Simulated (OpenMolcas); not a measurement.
Single-point calculation, with input and output: SiHCl$_{3}$

- system: SiHCl$_{3}$, SMILES Cl[SiH](Cl)Cl
- method: HF/ANO-RCC-MB, RHF, DKH2 (OpenMolcas 26.06)

The geometry comes from this level: PBE0-D4/def2-TZVP.

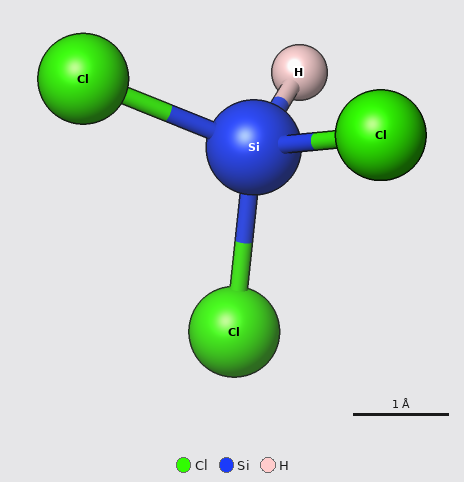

The structure as given in the input (ball-and-stick view, seen at a tilt). Bond lengths as drawn: Cl–Si 2.03 Å and H–Si 1.47 Å.

The input
```
&GATEWAY
  Coord
  5
  bohr
  Cl     3.19539460    -1.07984620     1.68540894
  Si    -0.15363473    -0.02398062     0.14256094
  Cl     0.03344815     3.65416341    -0.92840355
  Cl    -0.89954743    -2.21196222    -2.91809618
  H     -2.17566058    -0.33837436     2.01851096
  Basis
  ANO-RCC-MB
  Group
  NoSym

&SEWARD

&SCF
  PrOrbitals
  1 1
```

Run on 1 thread of Arm Neoverse V1, 24 GiB of memory available, shared host.

Run as:
```bash
export MOLCAS_MEM=1860
pymolcas step1.input > step1.log
```

The program's output
```
--- Start Module: gateway ---

                                              &GATEWAY

                       available to each process: 1.9 GB of memory, 1 thread

++    Symmetry information:
      ---------------------

                    Character Table for C1

                             E
                    a        1  x, y, xy, Rz, z, xz, Ry, yz, Rx, I
--

++    Basis set information:
      ----------------------

      Basis set label: CL.ANO-RCC...3S2P.

      Electronic valence basis set:
      ------------------
      Associated Effective Charge  17.000000 au
      Associated Actual Charge     17.000000 au
      Nuclear Model: Point charge

      Shell  nPrim  nBasis  Cartesian Spherical Contaminant
         s      17       3        X
         p      12       2        X

      Basis set label: SI.ANO-RCC...3S2P.

      Electronic valence basis set:
      ------------------
      Associated Effective Charge  14.000000 au
      Associated Actual Charge     14.000000 au
      Nuclear Model: Point charge

      Shell  nPrim  nBasis  Cartesian Spherical Contaminant
         s      17       3        X
         p      12       2        X

      Basis set label: CL.ANO-RCC...3S2P.

      Electronic valence basis set:
      ------------------
      Associated Effective Charge  17.000000 au
      Associated Actual Charge     17.000000 au
      Nuclear Model: Point charge

      Shell  nPrim  nBasis  Cartesian Spherical Contaminant
         s      17       3        X
         p      12       2        X

      Basis set label: H.ANO-RCC...1S.

      Electronic valence basis set:
      ------------------
      Associated Effective Charge   1.000000 au
      Associated Actual Charge      1.000000 au
      Nuclear Model: Point charge

      Shell  nPrim  nBasis  Cartesian Spherical Contaminant
         s       8       1        X
--

++    Molecular structure info:
      -------------------------

                    ************************************************
                    **** Cartesian Coordinates / bohr, angstrom ****
                    ************************************************

     Center  Label                x              y              z                     x              y              z
        1      CL1              3.195395      -1.079846       1.685409              1.690930      -0.571430       0.891880
        2      SI2             -0.153635      -0.023981       0.142561             -0.081300      -0.012690       0.075440
        3      CL3              0.033448       3.654163      -0.928404              0.017700       1.933700      -0.491290
        4      CL4             -0.899547      -2.211962      -2.918096             -0.476020      -1.170520      -1.544190
        5      H5              -2.175661      -0.338374       2.018511             -1.151310      -0.179060       1.068150

                    ***************************************
                    *    InterNuclear Distances / bohr    *
                    ***************************************

               1 CL1           2 SI2           3 CL3           4 CL4           5 H5
    1 CL1      0.000000
    2 SI2      3.835522        0.000000
    3 CL3      6.264245        3.835454        0.000000
    4 CL4      6.264383        3.835528        6.264247        0.000000
    5 H5       5.432216        2.776080        5.431834        5.432208        0.000000

                    *******************************************
                    *    InterNuclear Distances / angstrom    *
                    *******************************************

               1 CL1           2 SI2           3 CL3           4 CL4           5 H5
    1 CL1      0.000000
    2 SI2      2.029671        0.000000
    3 CL3      3.314896        2.029635        0.000000
    4 CL4      3.314969        2.029674        3.314897        0.000000
    5 H5       2.874605        1.469038        2.874403        2.874601        0.000000
--

            Nuclear Potential Energy            338.99084786 au

--- Stop Module: gateway /rc=_RC_ALL_IS_WELL_ ---

--- Start Module: seward ---

                                              &SEWARD

                       available to each process: 1.9 GB of memory, 1 thread

               SEWARD will generate:
                  Multipole Moment integrals up to order  2
                  Kinetic Energy integrals
                  Nuclear Attraction integrals (point charge)
                  One-Electron Hamiltonian integrals
                  Velocity integrals
                  Relativistic Douglas-Kroll-Hess integrals:
                    - Parametrization         : EXP
                    - DKH order of Hamiltonian: 2
                    - DKH order of Properties : 0
                         - multipole moment operators
                         - electric potential operators
                         - contact operators
                  Orbital angular momentum around (  0.5599   0.0871  -0.5194 )
                  Velocity quadrupole around (  0.5599   0.0871  -0.5194 )
                  Atomic mean-field integrals
                  Two-Electron Repulsion integrals

                   Integrals are discarded if absolute value <: 1.00E-14
                   Integral cutoff threshold is set to       <: 1.00E-16

            Nuclear Potential Energy            338.99084786 au

      Basis set specifications :
      Symmetry species         a
      Basis functions           37

--- Stop Module: seward /rc=_RC_ALL_IS_WELL_ ---
--- Module seward spent 1 second ---

--- Start Module: scf ---

                                                &SCF

                       available to each process: 1.9 GB of memory, 1 thread

++    Input section:
      --------------

      Header of the integral files:

      Cartesian coordinates in angstrom:
      -----------------------------------------------------
      No.  Label        X            Y            Z
      -----------------------------------------------------
       1   CL1        1.69093000  -0.57143000   0.89188000
       2   SI2       -0.08130000  -0.01269000   0.07544000
       3   CL3        0.01770000   1.93370000  -0.49129000
       4   CL4       -0.47602000  -1.17052000  -1.54419000
       5   H5        -1.15131000  -0.17906000   1.06815000
      -----------------------------------------------------
      Nuclear repulsion energy =  338.99084786
--

++    Orbital specifications:
      -----------------------

      Symmetry species               1
                                     a
      Frozen orbitals                0
      Occupied orbitals             33
      Secondary orbitals             4
      Deleted orbitals               0
      Total number of orbitals      37
      Number of basis functions     37
--

      Molecular charge                           0.000

++    Optimization specifications:
      ----------------------------

      SCF Algorithm: Conventional
      Minimized density differences are used
      Number of density matrices in core                 5
      Maximum number of NDDO SCF iterations            400
      Maximum number of HF SCF iterations              400
      Threshold for SCF energy change             1.00E-09
      Threshold for density matrix                1.00E-04
      Threshold for Fock matrix                   1.50E-04
      Threshold for linear dependence             1.00E-09
      Threshold at which DIIS is turned on        1.50E-01
      Maximum depth in the DIIS procedure                5
      Maximum depth in the BFGS Hessian update          30
      Threshold at which QNR/C2DIIS is turned on  7.50E-02
      Threshold for Norm(delta) (QNR/C2DIIS)      1.00E-03
      All orbitals punched on: SCFORB
--

      Input vectors read from INPORB
      Orbital file label: *Guess orbitals

++ Convergence information
                                   SCF        iterations: Energy and convergence statistics

Iter     Tot. SCF        One-elec.       Two-elec.     Energy      Max Dij or  Max Fij      DNorm      TNorm      AccCon     Time
         Energy          Energy          Energy        Change      Delta Norm                                                in Sec.

 The total and one-electron energies are shifted by a value of      1000. a.u.

   1  -672.681368017 -1982.637718235   970.965502362   0.00E+00    2.40E-01*   9.64E-02*    1.15E+01   1.84E+02   None         0.
   2  -672.774156508 -1984.914056194   973.149051829  -9.28E-02*   3.02E-02*   9.74E-03*    1.36E+00   1.85E+02   EDIIS        0.
   3  -672.776325238 -1985.180296236   973.413123141  -2.17E-03*   5.92E-03*   4.47E-03*    1.98E-01   1.85E+02   c2DIIS       0.
   4  -672.776557288 -1985.252245646   973.484840501  -2.32E-04*   2.29E-03*   7.69E-04*    3.57E-02   1.85E+02   QNRc2DIIS    0.
   5  -672.776566808 -1985.252780436   973.485365771  -9.52E-06*   1.46E-03*   2.89E-04*    3.38E-03   1.85E+02   QNRc2DIIS    0.
   6  -672.776568495 -1985.254510987   973.487094636  -1.69E-06*   3.61E-05    1.34E-05     5.67E-04   1.85E+02   QNRc2DIIS    0.
   7  -672.776568497 -1985.254509999   973.487093645  -2.53E-09*   2.23E-05    5.56E-06     8.59E-05   1.85E+02   QNRc2DIIS    0.
   8  -672.776568498 -1985.254493616   973.487077262  -4.25E-10    3.38E-06    6.43E-07     1.83E-05   1.85E+02   QNRc2DIIS    0.

       Convergence after   8 Iterations
--

 *****************************************************************************************************************************
 *                                             SCF/KS-DFT Program, Final results                                             *
 *                                                       Final Results                                                       *
 *****************************************************************************************************************************

::    Total SCF energy                              -1672.7765684978
      One-electron energy                           -2985.2544936163
      Two-electron energy                             973.4870772617
      Nuclear repulsion energy                        338.9908478569
      Kinetic energy (interpolated)                  1703.8569709057
      Virial theorem                                    0.9817587961
      Total spin, S(S+1)                                0.0000000000
      Total spin, S                                     0.0000000000
      Max non-diagonal density matrix element           0.0000034229
      Max non-diagonal Fock matrix element              0.0000004785

      All orbitals with orbital energies smaller than  E(LUMO)+0.5 are printed

++    Molecular orbitals:
      -------------------

      Title: SCF orbitals

      Molecular orbitals for symmetry species 1: a

          Orbital            1         2         3         4         5         6         7         8         9        10
          Energy         -105.2461 -105.2461 -105.2461  -69.2857  -10.6767  -10.6767  -10.6766   -8.0785   -8.0785   -8.0785
          Occ. No.          2.0000    2.0000    2.0000    2.0000    2.0000    2.0000    2.0000    2.0000    2.0000    2.0000

          Orbital           11        12        13        14        15        16        17        18        19        20
          Energy           -8.0729   -8.0729   -8.0729   -8.0728   -8.0728   -8.0728   -6.4795   -4.5586   -4.5586   -4.5564
          Occ. No.          2.0000    2.0000    2.0000    2.0000    2.0000    2.0000    2.0000    2.0000    2.0000    2.0000

          Orbital           21        22        23        24        25        26        27        28        29        30
          Energy           -1.2221   -1.1647   -1.1647   -0.7907   -0.6356   -0.6045   -0.6045   -0.5300   -0.5300   -0.5062
          Occ. No.          2.0000    2.0000    2.0000    2.0000    2.0000    2.0000    2.0000    2.0000    2.0000    2.0000

          Orbital           31        32        33        34        35        36        37
          Energy           -0.5062   -0.5011   -0.5001    0.0832    0.1388    0.1388    0.3055
          Occ. No.          2.0000    2.0000    2.0000    0.0000    0.0000    0.0000    0.0000

--

++    Molecular charges:
      ------------------

      Mulliken charges per centre and basis function type
      ---------------------------------------------------

                CL1     SI2     CL3     CL4     H5
      1s       2.0000  2.0000  2.0000  2.0000  1.0016
      2s       2.0000  1.9976  2.0000  2.0000  0.0000
      2px      2.0001  1.9998  2.0000  2.0000  0.0000
      2pz      2.0000  1.9998  2.0000  2.0001  0.0000
      2py      2.0000  1.9999  2.0001  2.0000  0.0000
      3s       1.9648  1.1139  1.9648  1.9648  0.0000
      3px      1.5572  0.7232  1.9514  1.9318  0.0000
      3pz      1.8653  0.7024  1.9120  1.6216  0.0000
      3py      1.9072  0.5774  1.4664  1.7764  0.0000
      Total   17.2947 13.1142 17.2948 17.2947  1.0016

      N-E     -0.2947  0.8858 -0.2948 -0.2947 -0.0016

      Total electronic charge=   66.000000

      Total            charge=   -0.000000
--

++    Static properties:
      ------------------

      LoProp Charges per center

                   CL1      SI2      CL3      CL4      H5
      Nuclear     17.0000  14.0000  17.0000  17.0000   1.0000
      Electronic -17.2129 -13.3180 -17.2129 -17.2129  -1.0433

      Total       -0.2129   0.6820  -0.2129  -0.2129  -0.0433
--

++    Natural Bond Order analysis
      ---------------------------
      Based on LoProp computed density
      -------------------------------------------------------------------------------------
      Atom A       Atom B       Bond Order
      -------------------------------------------------------------------------------------
      NBO located      0.988 non-bonded electrons on atom CL1
      NBO located      1.010 non-bonded electrons on atom CL1
      NBO located      0.998 non-bonded electrons on atom CL1
      NBO located      1.000 non-bonded electrons on atom CL1
      NBO located      1.000 non-bonded electrons on atom CL1
      NBO located      1.000 non-bonded electrons on atom CL1
      NBO located      1.000 non-bonded electrons on atom CL1
      NBO located      1.003 non-bonded electrons on atom SI2
      NBO located      1.000 non-bonded electrons on atom SI2
      NBO located      0.999 non-bonded electrons on atom SI2
      NBO located      0.999 non-bonded electrons on atom SI2
      NBO located      0.999 non-bonded electrons on atom SI2
      NBO located      0.973 non-bonded electrons on atom CL3
      NBO located      0.992 non-bonded electrons on atom CL3
      NBO located      0.998 non-bonded electrons on atom CL3
      NBO located      1.000 non-bonded electrons on atom CL3
      NBO located      1.000 non-bonded electrons on atom CL3
      NBO located      1.000 non-bonded electrons on atom CL3
      NBO located      1.000 non-bonded electrons on atom CL3
      NBO located      0.983 non-bonded electrons on atom CL4
      NBO located      1.007 non-bonded electrons on atom CL4
      NBO located      0.998 non-bonded electrons on atom CL4
      NBO located      1.000 non-bonded electrons on atom CL4
      NBO located      1.000 non-bonded electrons on atom CL4
      NBO located      1.000 non-bonded electrons on atom CL4
      NBO located      1.000 non-bonded electrons on atom CL4
      The remaining    7.900 electrons are to be considered as diffuse
--

++    Molecular properties:
      ---------------------

      Charge (e):
                      =   -0.0000
      Dipole Moment (debye):
      Origin of the operator (angstrom)=    0.2963    0.0461   -0.2749
                   X= -1.3323E+00               Y= -2.0760E-01               Z=  1.2362E+00           Total=  1.8292E+00
      Quadrupole Moment (debye*angstrom):
      Origin of the operator (angstrom)=    0.2963    0.0461   -0.2749
                  XX= -5.7159E+01              XY=  5.2361E-01              XZ= -3.1211E+00              YY= -6.0442E+01
                  YZ= -4.8578E-01              ZZ= -5.7628E+01
      In traceless form (debye*angstrom)
                  XX=  1.8754E+00              XY=  7.8541E-01              XZ= -4.6816E+00              YY= -3.0485E+00
                  YZ= -7.2867E-01              ZZ=  1.1731E+00
--

--- Stop Module: scf /rc=_RC_ALL_IS_WELL_ ---

.##################.
.# Happy landing! #.
.##################.

    Timing: Wall=2.62 User=2.21 System=0.41
```

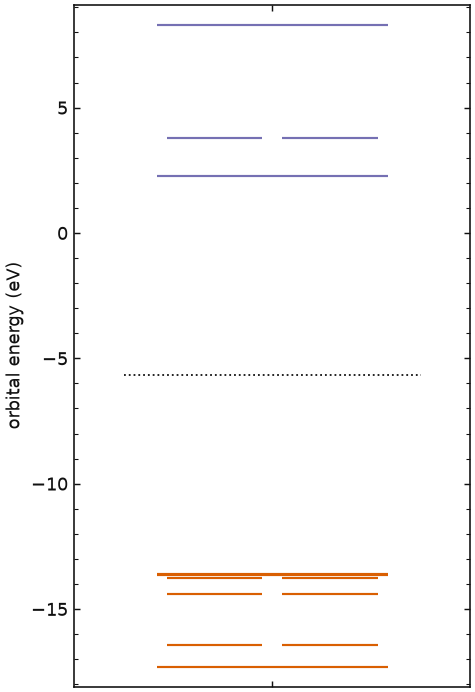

Orbital energies near the frontier; the dotted line parts filled from empty levels, and levels within 0.02 eV of each other stand side by side. Highest filled −13.61 eV, lowest empty 2.27 eV, 15.88 eV apart.

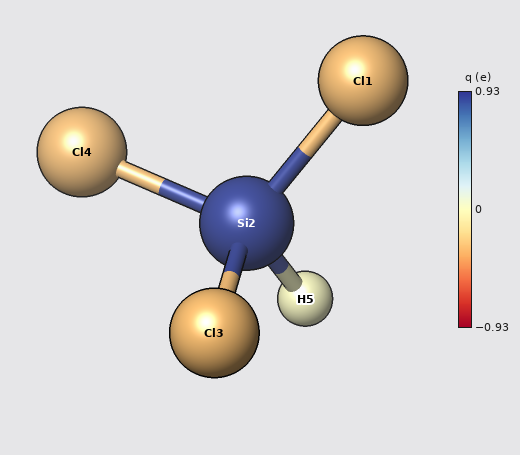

Mulliken charges, as the colour of each atom (ball-and-stick view, seen at a tilt; atoms are numbered from 1 in the order of the input). By element: Cl −0.29, Si +0.89 and H 0.00 e.

Key numbers

- outcome: converged
- total energy: −1672.776568 hartree
- basis functions: 37
- HOMO: −13.61 eV
- LUMO: 2.27 eV
- dipole moment: 1.83 debye
- wall time: 2.9 s
- peak memory: 0.38 GiB
